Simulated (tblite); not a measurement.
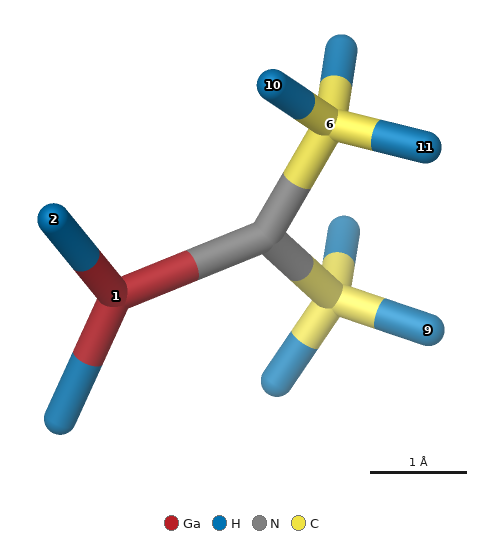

*The input geometry (stick view, seen at a tilt; atoms are numbered from 1 in the order of the input). Sticks mark near contacts.*

# Geometry relaxation, with input and output: C$_{2}$H$_{8}$GaN

C$_{2}$H$_{8}$GaN (GaH2(NMe2)), SMILES [H][Ga]([H])[N](C)C, computed with GFN2-xTB geometry optimisation, gas phase (tblite 0.8.0).

Input
```
{"job": {"xc": "GFN2-xTB", "basis": "xTB", "kind": "relax"}, "charge": 0, "multiplicity": 1}
Ga     0.952000     1.616900     0.000400
H      1.711300     2.004300    -1.299300
H      0.894200     2.466900     1.301500
N      0.023800     0.054200    -0.012900
C     -0.746600    -0.421600     1.139200
C     -0.002700    -0.856400    -1.141600
H     -1.802500    -0.548000     0.867600
H     -0.665400     0.330900     1.935200
H     -0.359800    -1.380300     1.510200
H      0.603600    -0.420800    -1.936400
H      0.415700    -1.838400    -0.880100
H     -1.022400    -1.008400    -1.509800
```

The first line tells a small driver script what to run in tblite; the rest is the geometry in Å.

Command:
```bash
OMP_NUM_THREADS=1 python <driver script> task.json out
```

Log
```
step      E/eV     max force
  0    -338.89152    0.493
  1    -338.89593    0.095
  2    -338.89649    0.055
  3    -338.89672    0.055
  4    -338.89684    0.029
  5    -338.89691    0.021
  6    -338.89695    0.015
  7    -338.89698    0.015
  8    -338.89699    0.009
  9    -338.89700    0.010
 10    -338.89701    0.008
 11    -338.89702    0.009
 12    -338.89703    0.008
 13    -338.89704    0.007
 14    -338.89704    0.008
 15    -338.89705    0.008
 16    -338.89706    0.007
 17    -338.89706    0.006
 18    -338.89707    0.008
 19    -338.89707    0.008
 20    -338.89708    0.008
 21    -338.89709    0.009
 22    -338.89709    0.009
 23    -338.89710    0.010
 24    -338.89711    0.011
 25    -338.89712    0.011
 26    -338.89713    0.008
 27    -338.89714    0.004
 28    -338.89714    0.003
```

Trajectory as extended XYZ (Å, eV, eV/Å), 12 frames, from step=0 to step=28
```
12
Properties=species:S:1:pos:R:3:forces:R:3 step=0 energy=-338.89152
Ga    0.9520    1.6169    0.0004    0.0140   0.0570   0.0050
H     1.7113    2.0043   -1.2993   -0.0030  -0.0040   0.0240
H     0.8942    2.4669    1.3015    0.0050  -0.0150  -0.0330
N     0.0238    0.0542   -0.0129   -0.2270  -0.2580   0.3530
C    -0.7466   -0.4216    1.1392    0.2050   0.1940  -0.3040
C    -0.0027   -0.8564   -1.1416    0.0410  -0.0350   0.1470
H    -1.8025   -0.5480    0.8676    0.0460  -0.0100   0.0750
H    -0.6654    0.3309    1.9352   -0.0320  -0.0960  -0.0590
H    -0.3598   -1.3803    1.5102   -0.0360   0.0790  -0.0320
H     0.6036   -0.4208   -1.9364    0.0550   0.0330  -0.1540
H     0.4157   -1.8384   -0.8801   -0.0160   0.0480   0.0100
H    -1.0224   -1.0084   -1.5098   -0.0530   0.0080  -0.0320
12
Properties=species:S:1:pos:R:3:forces:R:3 step=2 energy=-338.89649
Ga    0.9518    1.6175    0.0005   -0.0290  -0.0210  -0.0020
H     1.7113    2.0041   -1.2986    0.0000  -0.0070   0.0140
H     0.8944    2.4665    1.3007    0.0040  -0.0040  -0.0140
N     0.0204    0.0493   -0.0063    0.0550   0.0010  -0.0020
C    -0.7432   -0.4183    1.1335   -0.0140  -0.0070   0.0000
C    -0.0020   -0.8564   -1.1385    0.0070   0.0180   0.0000
H    -1.8010   -0.5483    0.8699    0.0120  -0.0040   0.0460
H    -0.6663    0.3284    1.9334   -0.0120  -0.0330  -0.0280
H    -0.3610   -1.3777    1.5091   -0.0190   0.0430  -0.0170
H     0.6045   -0.4202   -1.9398   -0.0130  -0.0030  -0.0160
H     0.4155   -1.8376   -0.8796    0.0020   0.0050   0.0190
H    -1.0233   -1.0081   -1.5105    0.0090   0.0130   0.0000
12
Properties=species:S:1:pos:R:3:forces:R:3 step=5 energy=-338.89691
Ga    0.9496    1.6167    0.0003   -0.0060   0.0140  -0.0050
H     1.7112    2.0034   -1.2972    0.0010  -0.0080   0.0100
H     0.8947    2.4661    1.2994    0.0010  -0.0020  -0.0070
N     0.0238    0.0484   -0.0056    0.0030  -0.0060  -0.0040
C    -0.7433   -0.4181    1.1323    0.0020   0.0000  -0.0020
C    -0.0011   -0.8556   -1.1385    0.0060  -0.0060  -0.0070
H    -1.8010   -0.5487    0.8734   -0.0180   0.0000   0.0010
H    -0.6672    0.3263    1.9319    0.0010   0.0130   0.0110
H    -0.3621   -1.3753    1.5080    0.0060  -0.0200   0.0030
H     0.6036   -0.4204   -1.9415   -0.0010  -0.0020  -0.0100
H     0.4156   -1.8368   -0.8781    0.0020   0.0040   0.0030
H    -1.0226   -1.0068   -1.5103    0.0040   0.0120   0.0070
12
Properties=species:S:1:pos:R:3:forces:R:3 step=7 energy=-338.89698
Ga    0.9487    1.6172   -0.0001   -0.0070   0.0080  -0.0030
H     1.7113    2.0028   -1.2963    0.0050  -0.0050   0.0020
H     0.8949    2.4659    1.2986    0.0000   0.0020  -0.0010
N     0.0248    0.0480   -0.0057   -0.0110  -0.0030   0.0090
C    -0.7434   -0.4182    1.1321    0.0000  -0.0030   0.0050
C    -0.0006   -0.8556   -1.1390    0.0010   0.0010   0.0040
H    -1.8019   -0.5487    0.8743    0.0030   0.0030  -0.0030
H    -0.6674    0.3266    1.9321    0.0030   0.0020  -0.0010
H    -0.3621   -1.3759    1.5079    0.0000  -0.0060  -0.0010
H     0.6033   -0.4205   -1.9425    0.0050  -0.0010  -0.0090
H     0.4157   -1.8365   -0.8776    0.0040  -0.0040  -0.0030
H    -1.0222   -1.0057   -1.5098   -0.0040   0.0050   0.0030
12
Properties=species:S:1:pos:R:3:forces:R:3 step=10 energy=-338.89701
Ga    0.9471    1.6182   -0.0007   -0.0080  -0.0020  -0.0010
H     1.7120    2.0018   -1.2956    0.0050  -0.0030  -0.0020
H     0.8949    2.4661    1.2982   -0.0010   0.0050   0.0020
N     0.0246    0.0477   -0.0052    0.0050   0.0020  -0.0020
C    -0.7435   -0.4186    1.1326    0.0010  -0.0010   0.0000
C    -0.0002   -0.8555   -1.1390   -0.0020   0.0020   0.0010
H    -1.8021   -0.5485    0.8745    0.0040   0.0000   0.0000
H    -0.6671    0.3268    1.9321    0.0030  -0.0060  -0.0010
H    -0.3622   -1.3767    1.5078   -0.0040   0.0020   0.0000
H     0.6035   -0.4209   -1.9436   -0.0020  -0.0020   0.0080
H     0.4162   -1.8366   -0.8778   -0.0010   0.0030  -0.0050
H    -1.0222   -1.0046   -1.5093    0.0010  -0.0010   0.0010
12
Properties=species:S:1:pos:R:3:forces:R:3 step=12 energy=-338.89703
Ga    0.9457    1.6187   -0.0011    0.0000   0.0040  -0.0010
H     1.7128    2.0011   -1.2954    0.0020  -0.0030   0.0000
H     0.8948    2.4667    1.2981   -0.0030   0.0040   0.0000
N     0.0247    0.0477   -0.0049    0.0060  -0.0030  -0.0030
C    -0.7434   -0.4189    1.1327    0.0030   0.0030  -0.0050
C    -0.0001   -0.8552   -1.1388   -0.0020  -0.0020  -0.0020
H    -1.8018   -0.5483    0.8745   -0.0040  -0.0010  -0.0010
H    -0.6667    0.3265    1.9320    0.0020  -0.0020   0.0050
H    -0.3626   -1.3770    1.5078   -0.0010  -0.0010   0.0010
H     0.6036   -0.4212   -1.9436   -0.0010   0.0030   0.0070
H     0.4164   -1.8365   -0.8783   -0.0030   0.0030  -0.0020
H    -1.0223   -1.0041   -1.5089    0.0000  -0.0030  -0.0010
12
Properties=species:S:1:pos:R:3:forces:R:3 step=15 energy=-338.89705
Ga    0.9439    1.6198   -0.0017    0.0050   0.0030   0.0000
H     1.7141    1.9996   -1.2952    0.0000  -0.0020   0.0010
H     0.8943    2.4679    1.2979   -0.0040   0.0020  -0.0040
N     0.0256    0.0473   -0.0047    0.0000  -0.0020   0.0050
C    -0.7431   -0.4190    1.1326   -0.0010  -0.0010   0.0030
C    -0.0004   -0.8551   -1.1388    0.0010  -0.0010  -0.0010
H    -1.8017   -0.5480    0.8744    0.0000   0.0020  -0.0010
H    -0.6658    0.3257    1.9325    0.0010  -0.0010   0.0020
H    -0.3632   -1.3775    1.5078    0.0010  -0.0010  -0.0020
H     0.6036   -0.4210   -1.9430    0.0010   0.0070  -0.0040
H     0.4164   -1.8363   -0.8792   -0.0010  -0.0050   0.0030
H    -1.0225   -1.0039   -1.5086   -0.0030  -0.0020  -0.0020
12
Properties=species:S:1:pos:R:3:forces:R:3 step=17 energy=-338.89706
Ga    0.9434    1.6206   -0.0020    0.0010  -0.0060   0.0010
H     1.7149    1.9986   -1.2950    0.0010  -0.0010   0.0000
H     0.8937    2.4687    1.2975   -0.0040   0.0030  -0.0030
N     0.0262    0.0469   -0.0044   -0.0010   0.0020   0.0030
C    -0.7430   -0.4191    1.1326   -0.0010  -0.0020   0.0040
C    -0.0004   -0.8552   -1.1389    0.0020   0.0020   0.0010
H    -1.8017   -0.5478    0.8743    0.0030   0.0030   0.0000
H    -0.6654    0.3251    1.9330   -0.0010  -0.0010  -0.0010
H    -0.3634   -1.3779    1.5077    0.0000  -0.0010  -0.0030
H     0.6036   -0.4203   -1.9428   -0.0020   0.0020  -0.0030
H     0.4162   -1.8365   -0.8795   -0.0010  -0.0030   0.0000
H    -1.0228   -1.0039   -1.5086    0.0020   0.0010   0.0000
12
Properties=species:S:1:pos:R:3:forces:R:3 step=20 energy=-338.89708
Ga    0.9429    1.6208   -0.0021    0.0030  -0.0060   0.0010
H     1.7160    1.9972   -1.2947    0.0000   0.0000   0.0000
H     0.8922    2.4703    1.2963   -0.0040   0.0030  -0.0030
N     0.0268    0.0465   -0.0037   -0.0010   0.0000  -0.0040
C    -0.7429   -0.4195    1.1331    0.0030   0.0010  -0.0040
C    -0.0003   -0.8550   -1.1389   -0.0010   0.0010   0.0010
H    -1.8014   -0.5470    0.8743   -0.0020   0.0000   0.0020
H    -0.6648    0.3243    1.9337    0.0000   0.0000   0.0020
H    -0.3636   -1.3786    1.5072   -0.0010  -0.0040   0.0010
H     0.6033   -0.4191   -1.9429   -0.0030  -0.0050   0.0050
H     0.4157   -1.8370   -0.8798    0.0010   0.0070  -0.0030
H    -1.0228   -1.0037   -1.5086    0.0040   0.0040   0.0030
12
Properties=species:S:1:pos:R:3:forces:R:3 step=22 energy=-338.89709
Ga    0.9427    1.6205   -0.0022    0.0070   0.0020   0.0010
H     1.7174    1.9955   -1.2944   -0.0010  -0.0010   0.0010
H     0.8901    2.4724    1.2947   -0.0030   0.0010  -0.0030
N     0.0273    0.0462   -0.0031   -0.0010  -0.0010  -0.0020
C    -0.7425   -0.4200    1.1335    0.0010   0.0010  -0.0040
C    -0.0001   -0.8546   -1.1386   -0.0030  -0.0010  -0.0010
H    -1.8011   -0.5460    0.8744   -0.0040  -0.0030   0.0030
H    -0.6641    0.3233    1.9346    0.0020  -0.0010   0.0020
H    -0.3640   -1.3798    1.5066   -0.0020  -0.0020   0.0020
H     0.6027   -0.4181   -1.9427    0.0030  -0.0050   0.0030
H     0.4153   -1.8370   -0.8805    0.0060   0.0060  -0.0020
H    -1.0224   -1.0030   -1.5083   -0.0040   0.0040   0.0020
12
Properties=species:S:1:pos:R:3:forces:R:3 step=25 energy=-338.89712
Ga    0.9435    1.6199   -0.0021    0.0040   0.0030   0.0010
H     1.7197    1.9923   -1.2938    0.0010   0.0000  -0.0020
H     0.8857    2.4765    1.2912   -0.0020   0.0010   0.0000
N     0.0282    0.0457   -0.0022   -0.0010   0.0030   0.0040
C    -0.7419   -0.4208    1.1338   -0.0060  -0.0020   0.0060
C    -0.0002   -0.8540   -1.1384   -0.0010   0.0020  -0.0030
H    -1.8011   -0.5447    0.8750    0.0010  -0.0030   0.0020
H    -0.6625    0.3211    1.9363    0.0030  -0.0030  -0.0030
H    -0.3652   -1.3821    1.5058   -0.0030   0.0050  -0.0020
H     0.6023   -0.4171   -1.9420    0.0080   0.0010  -0.0070
H     0.4154   -1.8364   -0.8821    0.0040  -0.0050   0.0030
H    -1.0227   -1.0010   -1.5077   -0.0100   0.0000   0.0000
12
Properties=species:S:1:pos:R:3:forces:R:3 step=28 energy=-338.89714
Ga    0.9442    1.6198   -0.0020   -0.0010  -0.0010   0.0000
H     1.7209    1.9908   -1.2937    0.0020   0.0000  -0.0020
H     0.8835    2.4785    1.2896    0.0000   0.0010   0.0020
N     0.0285    0.0455   -0.0016   -0.0010   0.0000  -0.0010
C    -0.7420   -0.4213    1.1342    0.0000   0.0000  -0.0010
C    -0.0003   -0.8536   -1.1385    0.0010   0.0010  -0.0010
H    -1.8011   -0.5445    0.8756   -0.0010  -0.0020   0.0010
H    -0.6614    0.3199    1.9370    0.0010   0.0000   0.0010
H    -0.3658   -1.3829    1.5054    0.0000   0.0000   0.0000
H     0.6026   -0.4166   -1.9421    0.0000   0.0000  -0.0010
H     0.4157   -1.8362   -0.8827   -0.0030   0.0010   0.0010
H    -1.0234   -1.0000   -1.5073    0.0020  -0.0010   0.0010
```

Results in brief

- outcome: converged
- total energy: −338.8971 eV
- hardware: 1 CPU thread, shared host
- peak memory: 0.17 GiB

The GFN2-xTB geometry optimisation behind this (12 atoms in its input) needed 0.06 s on one thread of AMD EPYC 9R45. The machine was shared with other jobs, which can slow a run.
